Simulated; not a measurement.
## Atomic calculation for Np⁸⁺

System: the neptunium ion Np⁸⁺ in the configuration [Xe] 4f14 5d10 5f1 6s2 6p4 (5f5/2: 1, 6p1/2: 2, 6p3/2: 2).
Method: Dirac Kohn-Sham, BLYP, spin-unpolarised, spherical densities, finite nucleus (the in-house radial solver).

## Input
```
Z 93
configuration [Hg] 5f1 6p4
relativity Dirac
functional b88,lyp
spin unpolarised
j_filling energy
nucleus finite rms 5.7436 fm
c 137.035999084
```

Energies in input and log are in hartree, lengths in bohr (the nuclear radius in fm).

## Output
```
1s1/2   1   2.0000       -4367.81191879
2s1/2   1   2.0000        -822.49509806
2p1/2   1   2.0000        -794.44667178
2p3/2   1   4.0000        -646.00051054
3s1/2   1   2.0000        -211.43576984
3p1/2   1   2.0000        -198.47325464
3p3/2   1   4.0000        -164.17440043
3d3/2   1   4.0000        -143.38400401
3d5/2   1   6.0000        -136.46437905
4s1/2   1   2.0000         -57.23793150
4p1/2   1   2.0000         -51.33956337
4p3/2   1   4.0000         -42.34148575
4d3/2   1   4.0000         -32.88070263
4d5/2   1   6.0000         -31.23019694
4f5/2   1   6.0000         -18.79409471
4f7/2   1   8.0000         -18.35941651
5s1/2   1   2.0000         -15.88048666
5p1/2   1   2.0000         -13.55536569
5p3/2   1   4.0000         -11.36734951
5d3/2   1   4.0000          -7.91809203
5d5/2   1   6.0000          -7.58360178
5f5/2   1   1.0000          -3.83798879
5f7/2   1   0.0000          -3.78659399
6s1/2   1   2.0000          -5.37070440
6p1/2   1   2.0000          -4.59606924
6p3/2   1   2.0000          -4.09907243
Etot -28847.361277099873
Ekin 35488.17967051506
Encl -74245.25686921488
Eh 10395.148521301988
Exc -485.4325997020449
err 1.0495884319133303e-08
it 14
```

## Orbitals

```tsv
orbital	occupation	energy (eV)	⟨r⟩ (bohr)	outer maximum (bohr)
1s	2	−118854.2	0.01344	0.00797
2s	2	−22381.2	0.05562	0.0478
2p1/2	2	−21618.0	0.04494	0.0340
2p3/2	4	−17578.6	0.05530	0.0430
3s	2	−5753.5	0.1448	0.135
3p1/2	2	−5400.7	0.1359	0.125
3p3/2	4	−4467.4	0.1545	0.143
3d3/2	4	−3901.7	0.1332	0.110
3d5/2	6	−3713.4	0.1387	0.114
4s	2	−1557.5	0.3145	0.300
4p1/2	2	−1397.0	0.3125	0.296
4p3/2	4	−1152.2	0.3492	0.330
4d3/2	4	−894.729	0.3455	0.318
4d5/2	6	−849.817	0.3564	0.328
4f5/2	6	−511.413	0.3445	0.278
4f7/2	8	−499.585	0.3498	0.282
5s	2	−432.130	0.6515	0.621
5p1/2	2	−368.860	0.6758	0.638
5p3/2	4	−309.321	0.7523	0.709
5d3/2	4	−215.462	0.8318	0.762
5d5/2	6	−206.360	0.8571	0.784
6s	2	−146.144	1.340	1.27
6p1/2	2	−125.065	1.442	1.36
6p3/2	2	−111.541	1.590	1.51
5f5/2	1	−104.437	1.122	0.952
5f7/2	0	−103.038	1.138	0.966
```

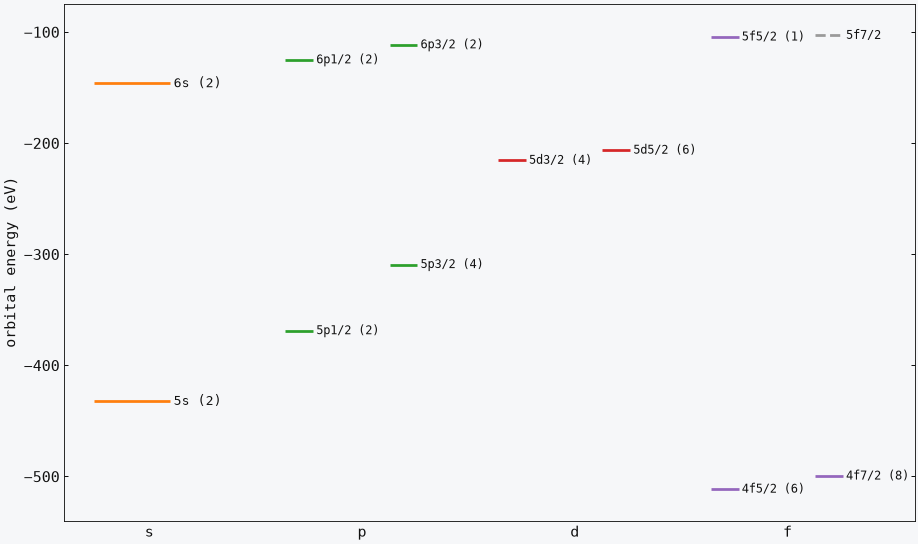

**Figure 1.** The outer levels are drawn (occupations in brackets, the lower j at the left of each column, empty levels dashed). The highest occupied level is 5f5/2 at −104.4 eV. The highest 4 occupied levels, from the top down, are 5f5/2 (−104.4 eV), 6p3/2 (−111.5 eV), 6p1/2 (−125.1 eV), 6s (−146.1 eV). The lowest empty level drawn is 5f7/2 at −103.0 eV. Spin-orbit splittings: 5f 1.40 eV, 6p 13.5 eV, 5d 9.10 eV, 5p 59.5 eV.

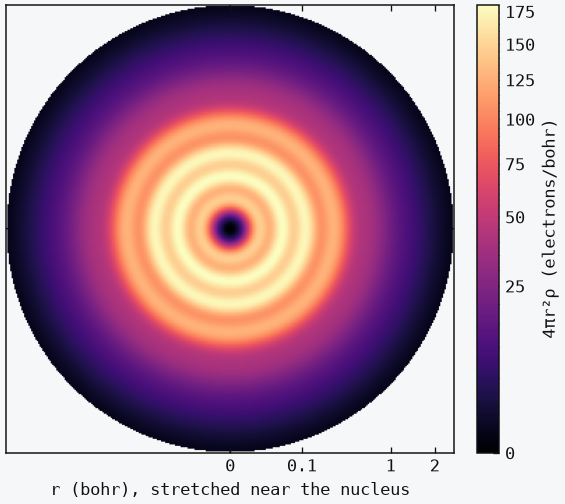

**Figure 2.** The radial density 4πr²ρ as a disc about the nucleus, with the radius drawn as r to the power 0.35. There are 4 maxima, at r = 0.00864, 0.0415, 0.115 and 0.287 bohr, parted by minima at 0.0178, 0.0732 and 0.205 bohr, inside which lie 2.1, 10.9 and 30.2 electrons. The configuration has 6 principal shells, so not every shell has a maximum of its own.

## Summary

- outcome: converged
- total energy: −28847.3613 hartree
- kinetic energy: 35488.1797 hartree
- electron–nucleus energy: −74245.2569 hartree
- Hartree energy: 10395.1485 hartree
- exchange–correlation energy: −485.432600 hartree
- radius at density 0.001 e/bohr³: 2.94 bohr
- SCF iterations: 14
- hardware: 1 CPU thread, shared host

The run behind this took 0.2 s of wall time on one thread (processor not recorded).
